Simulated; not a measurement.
## Electronic structure of C2H8CuF2N2 (Cu(en)F2) (doublet) in real space

The calculation's input:

```
crystal:
  periodic: [false, false, false]
  atoms:
    - {symbol: Cu, position_ang: [-1.185143, -1.202031, 0.002395]}
    - {symbol: N, position_ang: [0.882693, -1.045956, 0.088611]}
    - {symbol: C, position_ang: [1.293752, 0.303844, -0.295737]}
    - {symbol: C, position_ang: [0.285580, 1.298023, 0.291902]}
    - {symbol: N, position_ang: [-1.058691, 0.867461, -0.090506]}
    - {symbol: H, position_ang: [1.199933, -1.323493, 1.018504]}
    - {symbol: H, position_ang: [1.130022, -1.803016, -0.551035]}
    - {symbol: H, position_ang: [2.320964, 0.562014, 0.019233]}
    - {symbol: H, position_ang: [1.267819, 0.365640, -1.396665]}
    - {symbol: H, position_ang: [0.348914, 1.274449, 1.392800]}
    - {symbol: H, position_ang: [0.528760, 2.328395, -0.024656]}
    - {symbol: H, position_ang: [-1.341185, 1.178673, -1.020917]}
    - {symbol: H, position_ang: [-1.818838, 1.105159, 0.549211]}
    - {symbol: F, position_ang: [-2.966065, -0.928633, 0.232675]}
    - {symbol: F, position_ang: [-0.888525, -2.980541, -0.215796]}
basis:
  gaussian: {orbitals: def2-TZVP, initial_orbitals: start.molden}
magnetization: {spin_polarized: true, initial_magnetization: 1}
hamiltonian: {xc: pbe0, dispersion: d4}
scf: {omitted_lower_state_checks: [starts]}
output: {orbitals: {seedname: orbitals}}
```

Launched as:

```sh
dft run in.yaml --threads 4 --pin off --events-out ev --progress --plain --max-ram 4787MiB
```

Geometry: r2SCAN-D4/def2-SVP.

The calculation used UKS PBE0-D4/def2-TZVP.

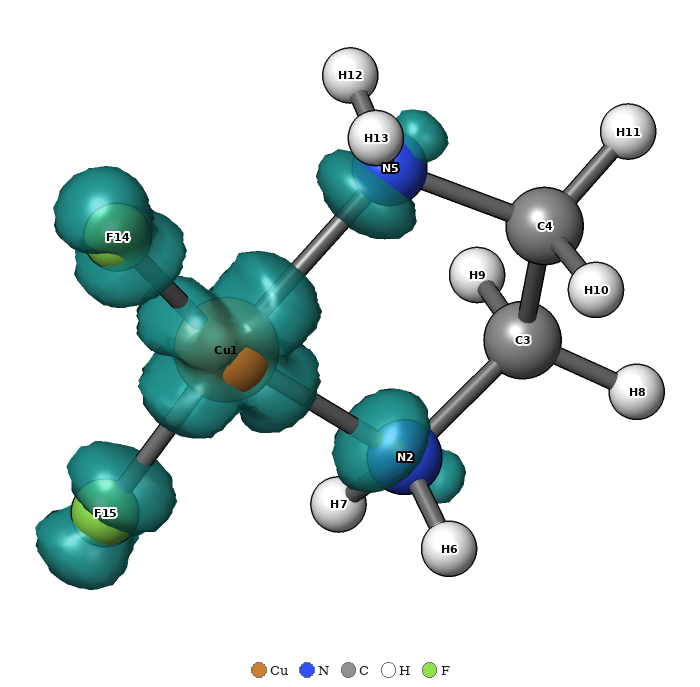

Figure 1. Isosurfaces of the spin density (α minus β) at +0.04 (teal) and −0.04 e/Å³ (pink), seen at a tilt.

Describe the spin distribution.

Answer. The unpaired spin (1 electron) lies mostly on Cu1 (about 0.6), F14 (about 0.1) and F15 (about 0.1), in electrons by Hirshfeld's partition. Only one sign reaches the isovalue.

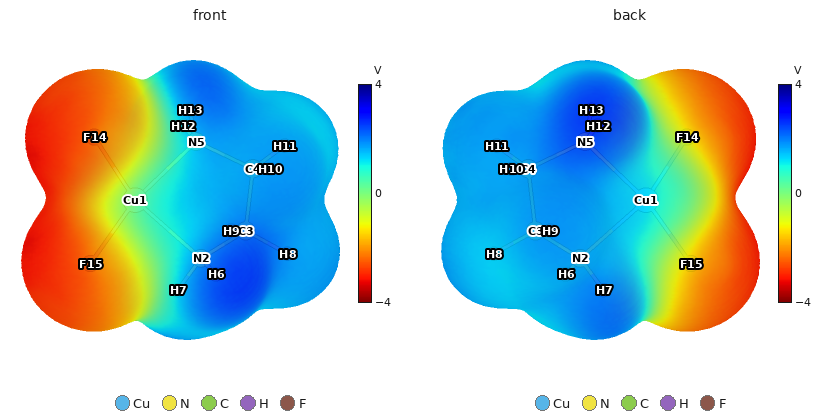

Figure 2. The molecular electrostatic potential painted on the density surface at 0.002 e/bohr³, seen from the front and from behind; the colour scale runs from red (negative) to blue (positive).

Where is the surface potential most negative and most positive?

Answer. The most negative region (about −3.2 V, or −74 kcal/mol for a unit charge) lies over F14 and F15, the most positive (about +2.6 V, or +60 kcal/mol for a unit charge) over H6 and H12.

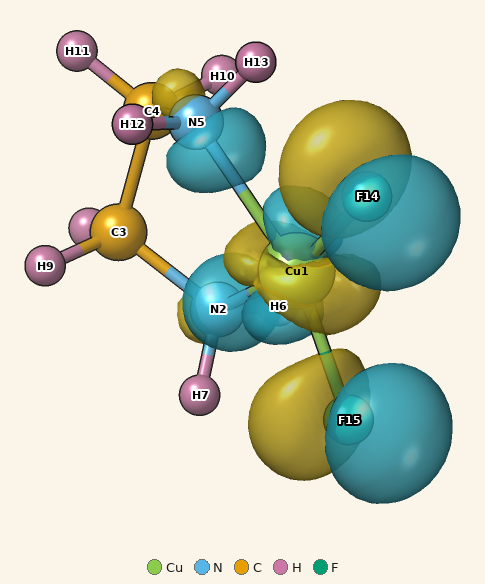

Figure 3. One frontier orbital at ±0.1 Å⁻³ᐟ² (yellow and cyan are the two phases), seen at an oblique angle.

Which orbital is it: HOMO (β) or LUMO (β)?

Answer. The HOMO (β), at −7.37 eV. Its weight (Hirshfeld) is mainly on Cu1 (about 30 %), F14 (about 30 %) and F15 (about 30 %).

Timing: the PBE0-D4/def2-TZVP single point behind this (15 atoms in its input) took 25 s on 4 threads of Arm Neoverse V1. The host was shared, so the time is rough. The program was a development build.
